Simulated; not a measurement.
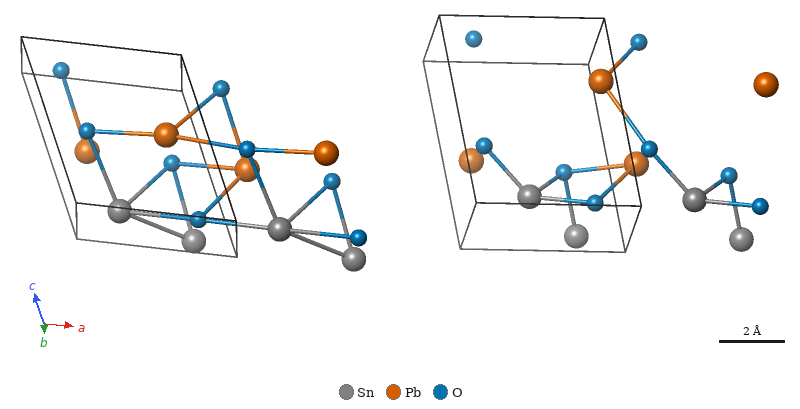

Two geometries of crystalline SnPbO2 (built on the NaAlTe2-140 type type), drawn at one scale. One is the start of a relaxation, the other its converged end. The picture is a ball-and-stick view of the cell of the calculation, repeated 2 × 1 × 1 with one cell outlined, seen from a free direction.

The calculation used an electronic-structure code, DFT, PBEsol, plane waves, PAW. (plane-wave cutoff 420 eV; k-point mesh 4 × 4 × 4; occupations fermi dirac; smearing width 0.05 eV; no spin polarisation; cell and atoms relaxed; force threshold 0.01 eV/Å; at most 120 steps)

Question: Which one is relaxed?

Answer: The right one is the relaxed one. Case: shaken. Over 21 accepted moves (27 points after the start) the energy falls by 508 meV per atom. Largest force component: 1.8 eV/Å at the start, 0.0039 eV/Å at the end. Pressure: −0.48 GPa at the start and 0.01 GPa at the end. The line search rejected the trial steps at points 16, 23 of the run. At 4 points the geometry stayed and the basis and grid were re-selected for the new cell (energy shift of 23.6 meV per atom at most each time). A Pb atom moves most relative to the cell: 1.43 Å along [1 0 1]. Largest moves by element: Pb 1.43 Å, O 0.90 Å, Sn 0.82 Å. The drawn cell changes as follows: a 5.371 → 5.639 Å (+5.0 %), b 5.452 → 5.641 Å (+3.5 %), c 5.487 → 5.990 Å (+9.2 %), α 109.3° → 110.7°, β 109.7° → 98.0°, γ 109.3° → 118.5°; the volume changes by +17.4 %. Among the contacts that change: O–Pb 2.558 → 4.424 Å, O–Pb 2.649 → 3.847 Å, O–Sn 2.663 → 3.510 Å, O–Sn 2.770 → 2.115 Å. Bonds break, among them: O–Pb (2.56 → 4.42 Å). Bond angles that change, for instance: Sn–O–Sn 70.1° → 95.9°, Sn–O–Pb 74.2° → 93.8°, O–Pb–O 74.4° → 69.3°. The space group (tolerance 0.01 Å) goes from P1 (No. 1) to Cm (No. 8).

Timing: the PBEsol relaxation behind this (8 atoms in its input) took 2.7 min (wall time) on 4 threads of Arm Neoverse V1, with a peak memory of 0.56 GiB. The command was `dft run input.yaml --threads 4 --pin off --max-ram 4608MiB --backend cpu --events-out ev --progress --plain --runs-dir out`. The host was shared with other jobs. The program was a development build.
